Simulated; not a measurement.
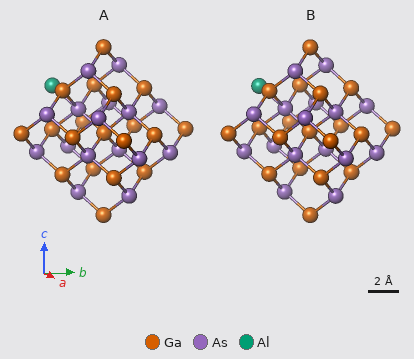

Two geometries of a defect cell of composition Ga₃₂As₃₂Al, drawn at one scale. One is the start of a relaxation, the other its converged end. The picture is a ball-and-stick view of the atoms within 5.8 Å of the atom that moves most (axes of the cell of the calculation (origin shifted)), seen slightly off an axis.

The calculation used an electronic-structure code, DFT, PBEsol, PAW, plane waves. Set-up: plane-wave cutoff 420 eV; k-point mesh 1 × 1 × 1; mesh shifted by (0.25, 0.25, 0.25); collinear spin; atoms relaxed in a fixed cell; force threshold 0.03 eV/Å; at most 80 steps.

**Which geometry has the lower energy?**

Structure A is the relaxed one. A Ga atom moves most: 0.16 Å roughly along [1 1 −1]. Largest moves by element: Ga 0.16 Å, As 0.12 Å, Al 0.04 Å. The cell stays as it was. Among the contacts that change: As–Ga 2.360 → 2.495 Å, As–Ga 2.422 → 2.528 Å, As–Ga 2.455 → 2.528 Å, As–Ga 2.497 → 2.441 Å. Among the angles between lasting bonds that change: Ga–As–Ga 105.9° → 109.9°, Ga–As–Ga 110.6° → 106.7°, As–Ga–As 109.7° → 113.3°. The energy falls by 0.979 eV per cell of the calculation in 3 geometry steps. The largest force component goes from 1.3 to 0.021 eV/Å. The run took 12 s on 1 × NVIDIA GB300 Max-Q with 8 threads of Arm Neoverse-V2, peak memory 2.4 GiB.
